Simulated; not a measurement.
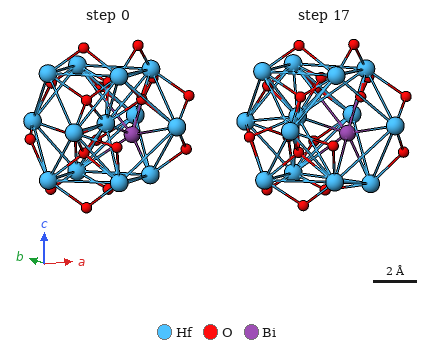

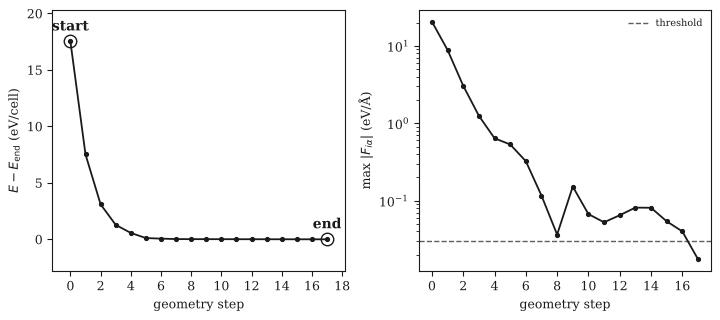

First and last geometry of a relaxation of a defect cell of composition Hf32O62Bi (cell charge +2), with the history of the run. A ball-and-stick model of the atoms within 4.2 Å of the atom that moves most (axes of the cell of the calculation (origin shifted)), seen slightly off an axis.

All numbers below come from DFT, PBEsol, PAW, plane waves. Set-up: plane-wave cutoff 420 eV; k-point mesh 1 × 1 × 1; mesh shifted by (0.25, 0.25, 0.25); collinear spin; atoms relaxed in a fixed cell; force threshold 0.03 eV/Å; at most 80 steps.

### Did the run converge, and what did it change?

It converged. After 17 geometry steps the energy has fallen by 17.519 eV per cell of the calculation. Largest force component: 21 eV/Å at the start, 0.018 eV/Å at the end. A Hf atom moves most: 1.19 Å along [−3 1 1]. By element the largest moves are Hf 1.19 Å, Bi 0.83 Å, O 0.33 Å. The cell doesn't change. Some distances before and after: Hf–Hf 3.376 → 4.867 Å, Hf–O 3.643 → 2.463 Å, Hf–O 3.220 → 2.082 Å, Hf–O 2.238 → 3.272 Å. New bonds form, among them: Hf–O (3.22 → 2.08 Å), Hf–O (3.64 → 2.46 Å). Bonds break, among them: Hf–O (2.24 → 3.27 Å). Among the angles between lasting bonds that change: Hf–O–Hf 128.3° → 94.4°, Hf–O–Hf 126.7° → 95.3°, Hf–O–Hf 102.6° → 132.1°. The run took 30 s on 1 × NVIDIA GB200 with 8 threads of Arm Neoverse-V2, peak memory 2.3 GiB.

Limits of the set-up: the cell is charged, on a uniform background, and energies carry no finite-size correction.
